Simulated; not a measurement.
## Current across vacuum gaps: Tc(0001) / 4.75 Å vacuum / Tc(0001) and others

Aim: how fast does the conductance fall with the vacuum gap, starting from Tc(0001) / 4.75 Å vacuum / Tc(0001)?

Calculated with an electronic-structure code; plane-wave DFT, LDA, PAW files; density and current solved under bias between two reservoirs (Landauer), atoms on ideal sites.

### 1. The structure

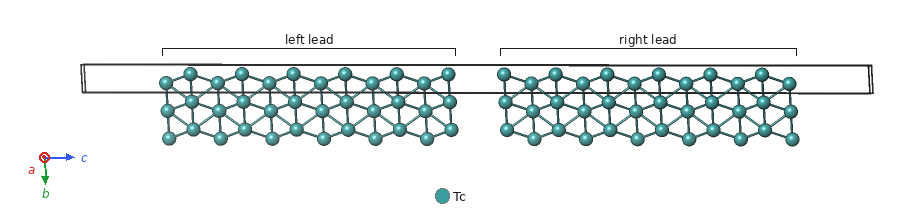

The starting structure, seen from the side, with the c axis across the page (technetium teal). 1×3×1 cells are drawn.

The cell holds 24 atoms: 24 Tc. Cell: a = 2.740 Å, b = 2.740 Å, c = 67.128 Å, α = 90.0°, β = 90.0°, γ = 120.0°. It derives from Tc. Regions: left lead, 12 atoms (12 Tc); right lead, 12 atoms (12 Tc). Vacuum lies along c.

### 2. Gap of 4.75 Å

The density is solved on a 8×8 mesh with one point along the slab's normal, since vacuum closes the cell; the transmission takes a finer 24×24 mesh, because tunnelling weighs small parts of the zone. The current is taken at 300 K, and the energy step of 0.036 eV resolves that Fermi function; the density is filled with the wider smearing of 0.1 eV, which the coarser mesh needs. The outer part of each lead acts as a reservoir.

input.yaml reads:

```yaml
crystal:
  lattice:
    - [2.74, 0.0, 0.0]
    - [-1.37, 2.3729096064, 0.0]
    - [0.0, 0.0, 67.128]
  atoms:
    - { symbol: Tc, position: [0.3333333333, 0.6666666667, 0.1042783935] }
    - { symbol: Tc, position: [0.6666666667, 0.3333333333, 0.137036706] }
    - { symbol: Tc, position: [0.3333333333, 0.6666666667, 0.1697950185] }
    - { symbol: Tc, position: [0.6666666667, 0.3333333333, 0.2025533309] }
    - { symbol: Tc, position: [0.3333333333, 0.6666666667, 0.2353116434] }
    - { symbol: Tc, position: [0.6666666667, 0.3333333333, 0.2680699559] }
    - { symbol: Tc, position: [0.3333333333, 0.6666666667, 0.3008282684] }
    - { symbol: Tc, position: [0.6666666667, 0.3333333333, 0.3335865809] }
    - { symbol: Tc, position: [0.3333333333, 0.6666666667, 0.3663448933] }
    - { symbol: Tc, position: [0.6666666667, 0.3333333333, 0.3991032058] }
    - { symbol: Tc, position: [0.3333333333, 0.6666666667, 0.4318615183] }
    - { symbol: Tc, position: [0.6666666667, 0.3333333333, 0.4646198308] }
    - { symbol: Tc, position: [0.6666666667, 0.3333333333, 0.5353801692] }
    - { symbol: Tc, position: [0.3333333333, 0.6666666667, 0.5681384817] }
    - { symbol: Tc, position: [0.6666666667, 0.3333333333, 0.6008967942] }
    - { symbol: Tc, position: [0.3333333333, 0.6666666667, 0.6336551067] }
    - { symbol: Tc, position: [0.6666666667, 0.3333333333, 0.6664134191] }
    - { symbol: Tc, position: [0.3333333333, 0.6666666667, 0.6991717316] }
    - { symbol: Tc, position: [0.6666666667, 0.3333333333, 0.7319300441] }
    - { symbol: Tc, position: [0.3333333333, 0.6666666667, 0.7646883566] }
    - { symbol: Tc, position: [0.6666666667, 0.3333333333, 0.7974466691] }
    - { symbol: Tc, position: [0.3333333333, 0.6666666667, 0.8302049815] }
    - { symbol: Tc, position: [0.6666666667, 0.3333333333, 0.862963294] }
    - { symbol: Tc, position: [0.3333333333, 0.6666666667, 0.8957216065] }
kpoints:
  mp_grid: { grid: [8, 8, 1] }
hamiltonian:
  xc: lda
scf:
  occupations: { method: fermi_dirac, width: 0.1 }
  max_iter: 80
output:
  current_voltage:
    leads: [[5, 7], [17, 19]]
    bias: [0.6]
    kmesh: [24, 24]
    de: 0.036
    electrode_ends: [11, 12]
  write_potential: true
  write_density: true
  volumetric_format: npy
  elf: true
```

Started as:

```
$ dft run input.yaml --threads 4 --pin off --max-ram 15360MiB --backend cpu --events-out ev --progress --plain --runs-dir out
```

Numbers of over 12 decimals in the logs are rounded to 6 here.

The program printed:

```text
Engine: dft, aarch64-unknown-linux-gnu
Pseudopotentials: kind: paw
Pseudopotential: Tc, paw, valence charge 15, recommended cutoff 500 eV (normal), Tc.paw
Functional definition: SPW92
  exchange = slater_x
  correlation = pw_c
Crystal: 24 atoms, lattice volume = 436.451 Å³
Basis set: ecut = 500 eV, 10769 PW (Γ)
Bands: 216, of which v1, the nominal top of the filled ones, is band 180 counted from 1 (179 counted from 0)
Symmetry: 12 space group operations
Space group: P-6m2 (ITA 187), of the structure as read, at distance tolerance 7.6e-5 Å
k-points: 10 of 64 (time reversal used)
Non-local potential: Tc, projectors of the file, l = 0: 3, l = 1: 3, l = 2: 2, l = 3: 2
PAW form: soft (Blöchl's): semilocal exchange-correlation on the pseudo side does not see the compensation charge
PAW frozen core: Tc, regenerated for the run's functional, and the local potential with it (the file was generated under x = pbe(κ = 0.804, μ = 0.219515), c = pbe(β = 0.066725))
PAW one-centre angular grid: Tc, 590 points (default); XC on 64 Gauss nodes
Initial density: superposition of atomic densities (neutral atoms: chi_scale 0, normalization atom)
Initial wavefunctions: pseudopotential atomic-orbital guess
Functional: x = slater, c = lda
SCF iter   1: F=—  HF=-126755.377787 eV  |F-HF|=—  |Δ(HF+E_count)|=         —  Δρ=6.19e-2  dr2=3.66e2  ethr=3.10e-3  ⟨swp⟩=7.0  Hψ=8316  notcnv=0  defer=2
preconditioner: auto → LDOS  [metal: Δε(μ)=0.017 eV  Ē_g=4.654 eV  σ=0.100 eV  W_gap=0.04  n_scr=56 (ndim 8)  ℏωp=23.0 eV  f_vac=0.176  D(μ)=19.72/eV (n_scr^D=198)  β→1.0]
SCF iter   2: F=—  HF=-126748.132728 eV  |F-HF|=—  |Δ(HF+E_count)|=    7.25e0  Δρ=3.55e-2  dr2=8.55e1  ethr=3.10e-3  ⟨swp⟩=3.7  Hψ=5207  notcnv=0  defer=28
SCF iter   3: F=—  HF=-126745.915421 eV  |F-HF|=—  |Δ(HF+E_count)|=    2.22e0  Δρ=8.07e-3  dr2=3.09e0  ethr=3.10e-3  ⟨swp⟩=3.2  Hψ=3450  notcnv=0  defer=28
SCF iter   4: F=—  HF=-126745.819536 eV  |F-HF|=—  |Δ(HF+E_count)|=   9.59e-2  Δρ=1.89e-3  dr2=6.36e-2  ethr=8.59e-4  ⟨swp⟩=2.4  Hψ=3404  notcnv=0  defer=12
SCF iter   5: F=—  HF=-126745.812565 eV  |F-HF|=—  |Δ(HF+E_count)|=   6.97e-3  Δρ=5.76e-4  dr2=1.55e-2  ethr=1.77e-5  ⟨swp⟩=2.4  Hψ=3078  notcnv=0  defer=12
SCF iter   6: F=—  HF=-126745.812257 eV  |F-HF|=—  |Δ(HF+E_count)|=   3.08e-4  Δρ=1.94e-4  dr2=3.04e-4  ethr=4.31e-6  ⟨swp⟩=1.9  Hψ=2696  notcnv=0  defer=12
SCF iter   7: F=—  HF=-126745.812220 eV  |F-HF|=—  |Δ(HF+E_count)|=   3.76e-5  Δρ=3.76e-5  dr2=2.43e-5  ethr=8.46e-8  ⟨swp⟩=3.0  Hψ=4433  notcnv=0  defer=12
SCF iter   8: F=—  HF=-126745.811837 eV  |F-HF|=—  |Δ(HF+E_count)|=   3.83e-4  Δρ=1.17e-5  dr2=1.79e-6  ethr=6.75e-9  ⟨swp⟩=2.0  Hψ=2935  notcnv=0  defer=12
SCF iter   9: F=-126745.811837 eV  HF=-126745.811837 eV  |F-HF|=6.94e-8  |Δ(HF+E_count)|=   1.06e-7  Δρ=3.55e-6  dr2=9.67e-8  ethr=2.78e-11  ⟨swp⟩=6.9  Hψ=8982  notcnv=0
SCF 1 converged in 9 iterations: F = -126745.811837 eV  dr2 = 9.67e-8
  greatest PAW one-centre occupation: 0.991 electrons in one spin orbital (limit 2), on the Tc atom at site 15 (counted from 0), in its partial waves of l = 0
bias +0 V, iteration  1: dr2 2.39e-1 eV, mean Fermi level 16.3806 eV
bias +0 V, iteration  2: dr2 2.20e-3 eV, mean Fermi level 16.3821 eV
bias +0 V, iteration  3: dr2 7.69e-5 eV, mean Fermi level 16.3824 eV
bias +0 V, iteration  4: dr2 2.17e-6 eV, mean Fermi level 16.3824 eV
bias +0 V, iteration  5: dr2 7.38e-8 eV, mean Fermi level 16.3824 eV
bias +0.6 V, iteration  1: dr2 1.16e3 eV, mean Fermi level 16.3888 eV
bias +0.6 V, iteration  2: dr2 3.13e1 eV, mean Fermi level 16.3800 eV
bias +0.6 V, iteration  3: dr2 2.19e0 eV, mean Fermi level 16.3845 eV
bias +0.6 V, iteration  4: dr2 2.93e-2 eV, mean Fermi level 16.3866 eV
bias +0.6 V, iteration  5: dr2 9.03e-4 eV, mean Fermi level 16.3867 eV
bias +0.6 V, iteration  6: dr2 1.30e-4 eV, mean Fermi level 16.3868 eV
bias +0.6 V, iteration  7: dr2 5.89e-5 eV, mean Fermi level 16.3867 eV
bias +0.6 V, iteration  8: dr2 9.95e-7 eV, mean Fermi level 16.3867 eV
bias +0.6 V, iteration  9: dr2 1.02e-7 eV, mean Fermi level 16.3867 eV
bias +0.6 V, iteration 10: dr2 4.10e-9 eV, mean Fermi level 16.3867 eV
transmission: 280 of 2684 steps passed
transmission: 544 of 2684 steps passed
[...]
transmission: 2684 of 2684 steps passed
WARN: The output density's exchange-correlation potential varies sharply where the density is thin. Do not read a vacuum level from v_tot or v_xc, or from such a field of the output density. On a cell that repeats whose density bears no net charge and no dipole along the vacuum's axis use v_es (v_loc + v_h of the components); under efield.dipole_correction with no amplitude use v_es + v_field, which holds any externa [...]
SCF converged after 9 iterations
Free energy (F): -126745.811837 eV
Harris-Foulkes:  -126745.811837 eV  (|F-HF|=6.94e-8)
Internal energy: -126745.020191 eV  (E = F + TS)
E sigma→0 (E₀):  -126745.416014 eV
Entropy (-TS):   -0.791645 eV (-32.985 meV/atom)
Fermi energy:    16.375324 eV
--- Per-component energies (eV) ---
  E_band       = -3300.538185
  E_kinetic    = 14937.945835
  E_local      = -550287.864333  (includes V_loc(G=0)·N_el)
  E_nonlocal   = 7029.674596
  E_hartree    = 267525.168602
  E_xc         = -5692.726434
  E_vxc        = -7041.968455  (∫ρ·V_xc dr)
  E_paw        = -75929.023520  (= ΣΔE_a)
  E_vpaw       = -2988.795199  (= ΣTr[D̂ρ^β])
  E_aug_tail   = 0.000114  (compensation charges beyond the density's cutoff)
  E_ewald      = 215659.523641
  E_core_change = 12.281307  (= ΣΔE_core)
  E_smearing   = -0.791645  (= −TS)
  E_closure    = -0.000000  (closes the sum)
  Σ components = -126745.811837   (vs F -126745.811837, Δ=0.00e0)
--- Band table (eV; the first three rows and the last of 10) ---
  k-point 0: bands = [... 176 lower, 15.3670, 15.3670, 15.3671, 15.3671, 15.4738, 15.4738, 15.4738, 15.4738, ... 32 higher]
  k-point 1: bands = [... 176 lower, 15.5152, 15.5154, 15.5344, 15.5626, 15.5632, 15.6528, 15.6529, 15.6842, ... 32 higher]
  k-point 2: bands = [... 176 lower, 15.8380, 15.8386, 15.9309, 15.9312, 16.1705, 16.1709, 16.4086, 16.4090, ... 32 higher]
  k-point 9: bands = [... 176 lower, 16.2330, 16.2350, 16.3330, 16.3355, 16.5074, 16.5109, 16.8314, 16.8367, ... 32 higher]
--- Current–voltage curve ---
  leads      : [5, 7] from 7.00 to 31.19 and [17, 19] from 35.94 to 60.13 Å, reservoirs outside 22.39 and 44.73
  electrodes : end at 31.19 and 35.94 Å
  density    : 351 bands, filled at a thermal energy of 1.000e-1 eV; current at 300 K
  bias (V)   current (A)   every other point   every other energy   edges, levels   drop (V)   electrons moved   misfit (meV)   iterations
        +0      0.0000e0            0.0000e0             0.0000e0        0.0000e0     +0.000            0.00e0           54.6   5
      +0.6     4.3561e-6           4.3533e-6            4.3428e-6       1.5831e-7     +0.551           5.05e-3           76.1   10
  At 0 V the conductance is 1.1867e-5 S, 1.8252e14 S/m².
```

Elapsed: 11 min, on 4 threads of Arm Neoverse V1, shared host; peak memory 4.9 GiB; 38 min of CPU time.

This step gave:

| Item | Value |
| --- | --- |
| free energy | -126745.8118 eV |
| energy at zero smearing | -126745.4160 eV |
| Fermi energy | 16.38 eV |
| conductance at 0 V | 1.83e14 S/m² |
| conductance at 0 V per cell | 0.1532 G₀ |
| current at 0.6 V | 4.36e-6 A |
| voltage drop at 0.6 V | 0.5511 V |
| cell area | 6.502 Å² |
| I/V at the lowest positive bias, per cell | 0.09370 G₀ |

Cell area 6.502 Å². Table of current through one cell, I by bias:

```
bias (V)  current through one cell, I (μA)
   0.000                                 0
   0.600                              4.36
```

Curves for up to five of the biases; the window between the two Fermi levels is ±V/2. Table of transmission per spin, zone mean by energy, zero at the mean Fermi level; read off at these points:

| energy (eV) | 0 V | 0.6 V |
| --- | --- | --- |
| -0.576 | - | 0.0829 |
| -0.504 | - | 0.0714 |
| -0.396 | - | 0.0954 |
| -0.324 | - | 0.102 |
| -0.216 | 0.0897 | 0.109 |
| -0.144 | 0.132 | 0.0804 |
| -0.108 | 0.163 | 0.0908 |
| -0.036 | 0.127 | 0.0720 |
| 0.000 | 0.154 | 0.0642 |
| 0.036 | 0.161 | 0.0516 |
| 0.144 | 0.161 | 0.0992 |
| 0.180 | 0.172 | 0.0945 |
| 0.216 | 0.161 | 0.0989 |
| 0.252 | 0.197 | 0.114 |
| 0.324 | - | 0.132 |
| 0.396 | - | 0.107 |
| 0.504 | - | 0.106 |
| 0.576 | - | 0.139 |

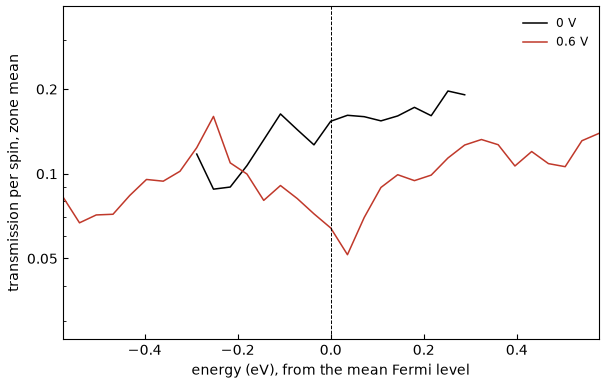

Transmission per spin, zone mean against energy.

Table of open channels of the leads at 0 V, zone mean by energy, zero at the Fermi level:

| energy (eV) | channels left | channels right |
| --- | --- | --- |
| -0.288 | 1.58 | 1.58 |
| -0.252 | 1.52 | 1.52 |
| -0.216 | 1.51 | 1.51 |
| -0.180 | 1.49 | 1.49 |
| -0.144 | 1.52 | 1.52 |
| -0.108 | 1.52 | 1.52 |
| -0.072 | 1.46 | 1.46 |
| -0.036 | 1.45 | 1.45 |
| 0.000 | 1.42 | 1.42 |
| 0.036 | 1.46 | 1.46 |
| 0.072 | 1.44 | 1.44 |
| 0.108 | 1.46 | 1.46 |
| 0.144 | 1.51 | 1.51 |
| 0.180 | 1.47 | 1.47 |
| 0.216 | 1.39 | 1.39 |
| 0.252 | 1.43 | 1.43 |
| 0.288 | 1.46 | 1.46 |

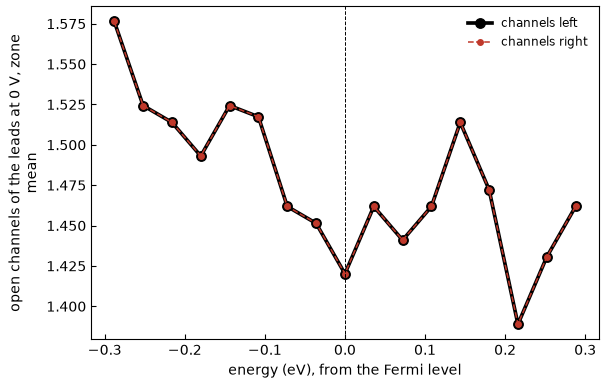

Open channels of the leads at 0 V, zone mean against energy.

The Hartree potential energy less that at 0 V, planar mean, 0.6 V by z:

```
z (Å)  Hartree potential energy less that at 0 V, planar mean, 0.6 V (eV)
    5                                                               0.284
   10                                                               0.304
   15                                                               0.299
   20                                                               0.289
   25                                                               0.267
   30                                                               0.238
   35                                                              -0.220
   40                                                              -0.262
   45                                                              -0.279
   50                                                              -0.286
   55                                                              -0.295
   60                                                              -0.296
   65                                                              -0.120
```

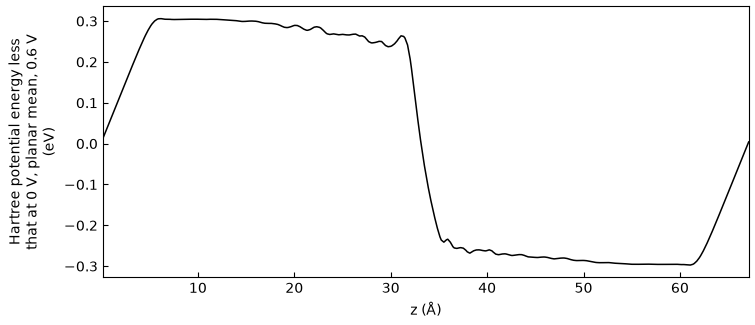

Hartree potential energy less that at 0 V, planar mean, 0.6 V against z.

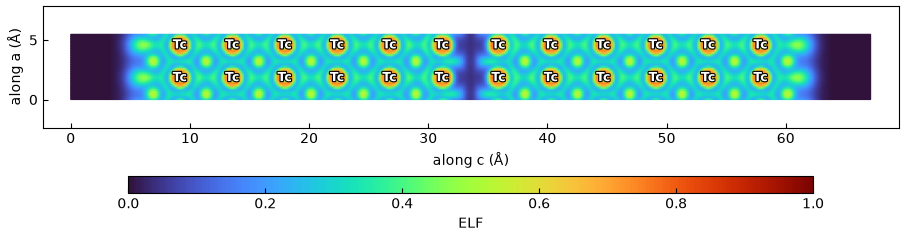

ELF in the ca plane at fractional y = 0.333, with atoms of Tc within 0.2 Å of it. It is the smooth field of the valence electrons, not physical close to the nuclei.

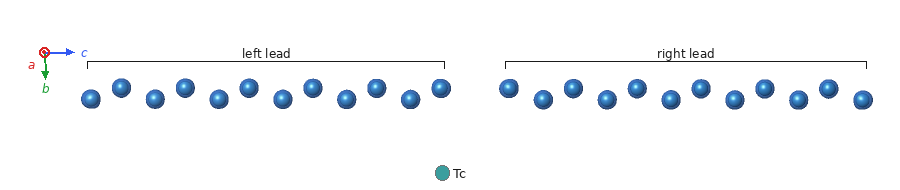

Surface of ELF = 0.69.

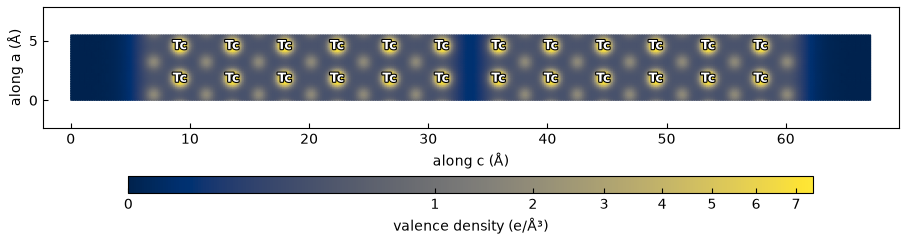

Valence density in the ca plane at fractional y = 0.333, with atoms of Tc within 0.2 Å of it. It is the smooth field of the valence electrons, not physical close to the nuclei. The colour scale is stretched toward low values.

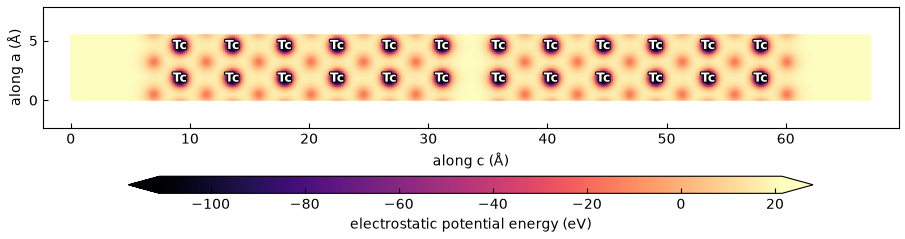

Electrostatic potential energy in the ca plane at fractional y = 0.333, with atoms of Tc within 0.2 Å of it. With pseudopotentials it is smooth inside the atoms' cores, unlike the true potential.

I/V at 0.6 V is 0.09370 G0 per cell. The conductance at 0 V is 1.6 times that: the 0 V transmission averaged over ±0.3 eV is 0.15; the step from there to 0.094 is the change of the transmission under bias.

By hand: at 0.6 V the transmission averages 0.0956 per spin between −V/2 and V/2, so I ≈ G0 T V = 7.748×10⁻⁵ S × 0.0956 × 0.6 V = 4.4e-6 A, against 4.4e-6 A from the program's sum.

### 3. Gap of 6.5 Å, plane to plane

The gap changes to 6.5 Å.

The cell differs from the one that the last finished run ended in (c 67.128 → 68.878 Å).

input.yaml reads:

```yaml
crystal:
  lattice:
    - [2.74, 0.0, 0.0]
    - [-1.37, 2.3729096064, 0.0]
    - [0.0, 0.0, 68.878]
  atoms:
    - { symbol: Tc, position: [0.3333333333, 0.6666666667, 0.1016289672] }
    - { symbol: Tc, position: [0.6666666667, 0.3333333333, 0.1335549813] }
    - { symbol: Tc, position: [0.3333333333, 0.6666666667, 0.1654809954] }
    - { symbol: Tc, position: [0.6666666667, 0.3333333333, 0.1974070095] }
    - { symbol: Tc, position: [0.3333333333, 0.6666666667, 0.2293330236] }
    - { symbol: Tc, position: [0.6666666667, 0.3333333333, 0.2612590377] }
    - { symbol: Tc, position: [0.3333333333, 0.6666666667, 0.2931850518] }
    - { symbol: Tc, position: [0.6666666667, 0.3333333333, 0.3251110659] }
    - { symbol: Tc, position: [0.3333333333, 0.6666666667, 0.3570370801] }
    - { symbol: Tc, position: [0.6666666667, 0.3333333333, 0.3889630942] }
    - { symbol: Tc, position: [0.3333333333, 0.6666666667, 0.4208891083] }
    - { symbol: Tc, position: [0.6666666667, 0.3333333333, 0.4528151224] }
    - { symbol: Tc, position: [0.6666666667, 0.3333333333, 0.5471848776] }
    - { symbol: Tc, position: [0.3333333333, 0.6666666667, 0.5791108917] }
    - { symbol: Tc, position: [0.6666666667, 0.3333333333, 0.6110369058] }
    - { symbol: Tc, position: [0.3333333333, 0.6666666667, 0.6429629199] }
    - { symbol: Tc, position: [0.6666666667, 0.3333333333, 0.6748889341] }
    - { symbol: Tc, position: [0.3333333333, 0.6666666667, 0.7068149482] }
    - { symbol: Tc, position: [0.6666666667, 0.3333333333, 0.7387409623] }
    - { symbol: Tc, position: [0.3333333333, 0.6666666667, 0.7706669764] }
    - { symbol: Tc, position: [0.6666666667, 0.3333333333, 0.8025929905] }
    - { symbol: Tc, position: [0.3333333333, 0.6666666667, 0.8345190046] }
    - { symbol: Tc, position: [0.6666666667, 0.3333333333, 0.8664450187] }
    - { symbol: Tc, position: [0.3333333333, 0.6666666667, 0.8983710328] }
kpoints:
  mp_grid: { grid: [8, 8, 1] }
hamiltonian:
  xc: lda
scf:
  occupations: { method: fermi_dirac, width: 0.1 }
  max_iter: 80
output:
  current_voltage:
    leads: [[5, 7], [17, 19]]
    bias: [0.6]
    kmesh: [24, 24]
    de: 0.036
    electrode_ends: [11, 12]
  write_potential: true
  write_density: true
  volumetric_format: npy
```

The program printed:

```text
[...]
Crystal: 24 atoms, lattice volume = 447.829 Å³
Basis set: ecut = 500 eV, 11063 PW (Γ)
Bands: 216, of which v1, the nominal top of the filled ones, is band 180 counted from 1 (179 counted from 0)
Symmetry: 12 space group operations
[...]
k-points: 10 of 64 (time reversal used)
[...]
k-point 2: bands = [... 176 lower, 15.2945, 15.2946, 15.3881, 15.3881, 15.6278, 15.6278, 15.8659, 15.8659, ... 32 higher]
  k-point 9: bands = [... 176 lower, 15.6907, 15.6908, 15.7911, 15.7913, 15.9664, 15.9666, 16.2917, 16.2919, ... 32 higher]
--- Current–voltage curve ---
[...]
electrodes : end at 31.19 and 37.69 Å
  density    : 355 bands, filled at a thermal energy of 1.000e-1 eV; current at 300 K
[...]
At 0 V the conductance is 2.5165e-6 S, 3.8705e13 S/m².
[key lines of the parts left out:]
SCF converged after 10 iterations
Free energy (F): -126745.702817 eV
Fermi energy:    15.832112 eV
```

The job ended after 11 min (4 threads; peak memory 4.7 GiB).

Numbers from this step:

```yaml
free_energy: -126745.7028 eV
energy_at_zero_smearing: -126745.3100 eV
fermi_energy: 15.83 eV
conductance_at_0_v: 3.87e13 S/m²
conductance_at_0_v_per_cell: 0.03248 G₀
current_at_0p6_v: 6.45e-7 A
voltage_drop_at_0p6_v: 0.5914 V
i_v_at_the_lowest_positive_bias_per_cell: 0.01388 G₀
```

Cell area 6.502 Å². Current through one cell, I against bias:

| bias (V) | current through one cell, I (μA) |
| --- | --- |
| 0.000 | 0 |
| 0.600 | 0.645 |

I/V at 0.6 V is 0.01388 G0 per cell, against 0.09370 at 4.75 Å. The conductance at 0 V is 2.3 times that: the 0 V transmission averaged over ±0.3 eV is 0.023; the step from there to 0.014 is the change of the transmission under bias.

(Part 1 of 2 ends here.)

[Logs are printed without paths, hosts, clocks, repeated set-up lines and the standing remarks that a program may print on its own settings, such as how far it seeks lower states.]

[Hosts, paths, dates, database ids (printed as entryN), source tags and the programs' standing remarks are cut or masked in the printed files.]
